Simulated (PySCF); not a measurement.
# One shape, several levels: quartet NCO

Wanted: a comparison of 6 runs (U-wB97X/cc-pVTZ, UM06-L/cc-pVTZ, UPBE/cc-pVTZ, UPBE0/cc-pVTZ, USVWN5/cc-pVTZ, UTPSS/cc-pVTZ) of quartet NCO. Input form: a Python script.

The results are computed with PySCF 2.14.0.

3 further runs of the same task are left out: 1 that didn't finish, 2 set aside as unsound or not needed. Runs told in other sessions of the task aren't counted.

## Step 1: Starting point

NCO has 3 atoms, charge 0, and is taken as a quartet. As SMILES of the parent species, `[N]=C=O`. The shape is that of a PBE0-D4/def2-TZVP optimisation. That shape belongs to the parent species and isn't relaxed for this state.

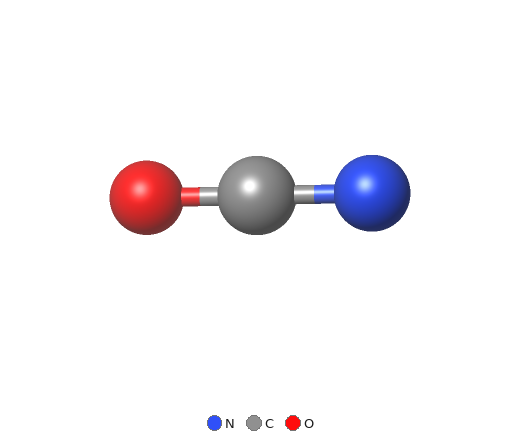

Viewed from a chosen angle; nitrogen blue, carbon grey, oxygen red.

## Step 2: A single-point energy at U-wB97X/cc-pVTZ (run 1)

The input, job.py:

```python
from pyscf import gto, dft

system = gto.Mole()
system.atom = '''
N        0.968200       0.423100       0.579200
C       -0.013800      -0.006000      -0.008300
O       -0.954400      -0.417100      -0.571000
'''
system.spin = 3
system.max_memory = 1860
system.basis = 'cc-pvtz'
system.charge = 0
system.verbose = 3
system.build()

mf = dft.UKS(system, xc='wb97x')
mf.grids.level = 5
mf.conv_tol = 1e-10
mf.kernel()
if not mf.converged:
    mf = mf.newton().run(mf.mo_coeff, mf.mo_occ)

e_final = mf.e_tot
print('E(%s) = %.9f' % ('WB97X', e_final))
```

Command:

```console
$ OMP_NUM_THREADS=1 python job.py
```

Output:

```text
WARN: HOMO 0.0819837995662245 >= LUMO -0.324584523836408

WARN: HOMO -0.17692326148415 >= LUMO -0.18716426216934

converged SCF energy = -167.771223595987  <S^2> = 3.7748705  2S+1 = 4.012416
E(WB97X) = -167.771223596
```

Wall time 24 s (1 thread of Arm Neoverse V2, shared host); peak memory 0.44 GiB.

## Step 3: A single-point energy at UM06-L/cc-pVTZ (run 2)

The input, input.py:

```python
from pyscf import gto, dft

molecule = gto.M(
    atom='''
N      1.829633     0.799543     1.094529
C     -0.026078    -0.011338    -0.015685
O     -1.803555    -0.788205    -1.079034
''',
    basis='cc-pvtz',
    unit='bohr',
    verbose=3,
    spin=3,
    max_memory=1860,
)

mf = dft.UKS(molecule)
mf.xc = 'm06-l'
mf.grids.level = 5
mf.conv_tol = 1e-10
mf.kernel()
if not mf.converged:
    mf = mf.newton().run(mf.mo_coeff, mf.mo_occ)

e_final = mf.e_tot
print('Final energy', e_final)
```

Command:

```console
$ OMP_NUM_THREADS=1 python input.py
```

Output:

```text
WARN: HOMO 0.00826483629698158 >= LUMO -0.318743888779215

WARN: HOMO 0.000109833066371579 >= LUMO -0.226990694495658

WARN: HOMO -0.0186369041977041 >= LUMO -0.240665529530236

WARN: HOMO -0.0240947594536998 >= LUMO -0.252978891018341

WARN: HOMO -0.0270506929742105 >= LUMO -0.243706342932764

WARN: HOMO -0.0234292705389887 >= LUMO -0.240163832486145

WARN: HOMO -0.024738937793428 >= LUMO -0.240914685252573

WARN: HOMO -0.0244657465569968 >= LUMO -0.240476102112163

WARN: HOMO -0.024515918578075 >= LUMO -0.240507213758773

WARN: HOMO -0.0245147193858362 >= LUMO -0.240500689721607

WARN: HOMO -0.0245161461457197 >= LUMO -0.24050222609397

WARN: HOMO -0.0245164943168099 >= LUMO -0.240503005153975

WARN: HOMO -0.024516472034156 >= LUMO -0.240503021414753

WARN: HOMO -0.0245163487448394 >= LUMO -0.240502889941272

WARN: HOMO -0.0245163288818819 >= LUMO -0.240502932117836

WARN: HOMO -0.0245163086246123 >= LUMO -0.240502906891223

WARN: HOMO -0.0245163637854624 >= LUMO -0.240502937299263

WARN: HOMO -0.024516339581556 >= LUMO -0.24050291028497

WARN: HOMO -0.0245181708976947 >= LUMO -0.240504224207465

WARN: HOMO -0.0245215444552844 >= LUMO -0.240507061775878

WARN: HOMO -0.0246197964227264 >= LUMO -0.240593338147905

WARN: HOMO -0.0245244712012127 >= LUMO -0.240509574073254

WARN: HOMO -0.0245314432632835 >= LUMO -0.240515608325955

WARN: HOMO -0.0245270912842983 >= LUMO -0.240511830442744

WARN: HOMO -0.0245239789852718 >= LUMO -0.24050906740143

WARN: HOMO -0.0245168734632095 >= LUMO -0.240502711788553

WARN: HOMO -0.0245307300969149 >= LUMO -0.240514716130141

WARN: HOMO -0.0245300063791021 >= LUMO -0.240514051394442

WARN: HOMO -0.0245154148526403 >= LUMO -0.240501186674763

WARN: HOMO -0.0245206033873622 >= LUMO -0.240505615622105

WARN: HOMO -0.0245225271501308 >= LUMO -0.240507294478212

WARN: HOMO -0.0245151516958959 >= LUMO -0.240500780754839

WARN: HOMO -0.0245169831375023 >= LUMO -0.240502799503204

converged SCF energy = -167.797624542142  <S^2> = 3.7699997  2S+1 = 4.0099874
Final energy -167.7976245421424
```

Run time: 83 s. Hardware: 1 thread of Arm Neoverse V2, shared host; peak memory 0.49 GiB.

Run 3 isn't shown in full; the table further down has it.

## Step 4: A single-point energy at UPBE0/cc-pVTZ (run 4)

The input, mol.xyz:

```xyz
3
CNO
N      0.968200     0.423100     0.579200
C     -0.013800    -0.006000    -0.008300
O     -0.954400    -0.417100    -0.571000
```

The input, calc.py:

```python
from pyscf import gto, dft

mol = gto.M(
    atom='mol.xyz',
    max_memory=1860,
    basis='cc-pvtz',
    spin=3,
    verbose=4,
)

myscf = dft.UKS(mol, xc='pbe0')
myscf.grids.level = 5
myscf.conv_tol = 1e-10
myscf.kernel()
if not myscf.converged:
    myscf = myscf.newton().run(myscf.mo_coeff, myscf.mo_occ)

energy = myscf.e_tot
print(f'total energy: {energy:.8f} hartree')
```

Command:

```console
$ OMP_NUM_THREADS=1 python calc.py
```

Output:

```text
PySCF version 2.14.0

[INPUT] num. atoms = 3
[INPUT] num. electrons = 21
[INPUT] charge = 0
[INPUT] spin (= nelec alpha-beta = 2S) = 3
[INPUT] symmetry False subgroup None
[INPUT] Mole.unit = angstrom
[INPUT] Symbol           X                Y                Z      unit          X                Y                Z       unit  Magmom
[INPUT]  1 N      0.968200000000   0.423100000000   0.579200000000 AA    1.829632833804   0.799543123303   1.094529371348 Bohr   0.0
[INPUT]  2 C     -0.013800000000  -0.006000000000  -0.008300000000 AA   -0.026078220519  -0.011338356747  -0.015684726834 Bohr   0.0
[INPUT]  3 O     -0.954400000000  -0.417100000000  -0.571000000000 AA   -1.803554613285  -0.788204766556  -1.079033617127 Bohr   0.0

[... 42 lines left out ...]
[... the frontier-level lines of each cycle are left out ...]
[... 11 lines left out ...]
[... 11 lines left out ...]
[... 11 lines left out ...]
[... 11 lines left out ...]
[... 11 lines left out ...]
[... 1 line left out ...]
cycle= 11 E= -167.635731854683  delta_E= -5.52e-09  |g|= 2.14e-05  |ddm|= 0.000112


cycle= 12 E= -167.635731855123  delta_E= -4.4e-10  |g|= 4.23e-06  |ddm|= 3.01e-05


cycle= 13 E= -167.635731855152  delta_E= -2.85e-11  |g|= 3.36e-06  |ddm|= 8.42e-06


Extra cycle  E= -167.635731855139  delta_E= 1.26e-11  |g|= 6.94e-06  |ddm|= 4.79e-06
converged SCF energy = -167.635731855139  <S^2> = 3.7718303  2S+1 = 4.0109003
total energy: -167.63573186 hartree
```

It took 17 s on 1 thread of Arm Neoverse V2, shared host; peak memory 0.44 GiB.

Run 5 isn't shown in full; the table further down has it.

## Step 5: A single-point energy at UTPSS/cc-pVTZ (run 6)

The input, input.py:

```python
from pyscf import gto, dft

system = gto.M(
    atom=[
    ('N', (0.968200, 0.423100, 0.579200)),
    ('C', (-0.013800, -0.006000, -0.008300)),
    ('O', (-0.954400, -0.417100, -0.571000)),
],
    verbose=3,
    basis='cc-pvtz',
    charge=0,
    spin=3,
    max_memory=1860,
)

myscf = dft.UKS(system)
myscf.xc = 'tpss'
myscf.conv_tol = 1e-10
myscf.grids.level = 5
myscf.kernel()
if not myscf.converged:
    myscf = myscf.newton().run(myscf.mo_coeff, myscf.mo_occ)

etot = myscf.e_tot
print('E(%s) = %.9f' % ('TPSS', etot))
```

Command:

```console
$ OMP_NUM_THREADS=1 python input.py
```

Output:

```text
WARN: HOMO 0.000492120442580252 >= LUMO -0.312660176747163

WARN: HOMO 0.00190521477743518 >= LUMO -0.218946840578534

WARN: HOMO -0.0262018502343633 >= LUMO -0.238573100383721

WARN: HOMO -0.0337511170195501 >= LUMO -0.261968007038602

WARN: HOMO -0.0369714927195215 >= LUMO -0.252762861189272

WARN: HOMO -0.0324828665623436 >= LUMO -0.249078592610253

WARN: HOMO -0.0336684592316985 >= LUMO -0.249562351026192

WARN: HOMO -0.0333313613380852 >= LUMO -0.249040083914876

WARN: HOMO -0.0333408057106102 >= LUMO -0.249054873161606

WARN: HOMO -0.0333434997320694 >= LUMO -0.249058297261813

WARN: HOMO -0.0333420237517164 >= LUMO -0.249057878090454

WARN: HOMO -0.0333421613144047 >= LUMO -0.249058162792833

WARN: HOMO -0.0333421608824445 >= LUMO -0.249058157040862

converged SCF energy = -167.851481671377  <S^2> = 3.7633633  2S+1 = 4.0066761
E(TPSS) = -167.851481671
```

It took 37 s on 1 thread of Arm Neoverse V2, shared host; peak memory 0.49 GiB.

## Step 6: Overview of the runs

| run | level | energy (Eh) | dipole moment (D) | HOMO energy (eV) | ⟨S²⟩ | wall time |
| --- | --- | --- | --- | --- | --- | --- |
| 1 | U-wB97X/cc-pVTZ | -167.771224 | 0.10 | -4.67 | 3.775 | 24 s |
| 2 | UM06-L/cc-pVTZ | -167.797625 | 0.07 | -0.67 | 3.770 | 83 s |
| 3 | UPBE/cc-pVTZ | -167.641487 | 0.26 | -0.77 | 3.759 | 14 s |
| 4 | UPBE0/cc-pVTZ | -167.635732 | 0.00 | -2.29 | 3.772 | 17 s |
| 5 | USVWN5/cc-pVTZ | -166.499955 | 0.32 | -0.86 | 3.756 | 13 s |
| 6 | UTPSS/cc-pVTZ | -167.851482 | 0.16 | -0.91 | 3.763 | 37 s |

## Step 7: Outcome

```
                                 quantity          value
                      run 6: total energy  -167.85148 Eh
                     run 6: dipole moment         0.16 D
run 6: HOMO energy (highest over α and β)       -0.91 eV
                              run 6: ⟨S²⟩          3.763
```

The dipole moment (its size) runs from 0.00 D (UPBE0/cc-pVTZ) to 0.32 D (USVWN5/cc-pVTZ). Totals of different functionals can't be ranked against each other. All runs together took 3.1 min, the longest 83 s.
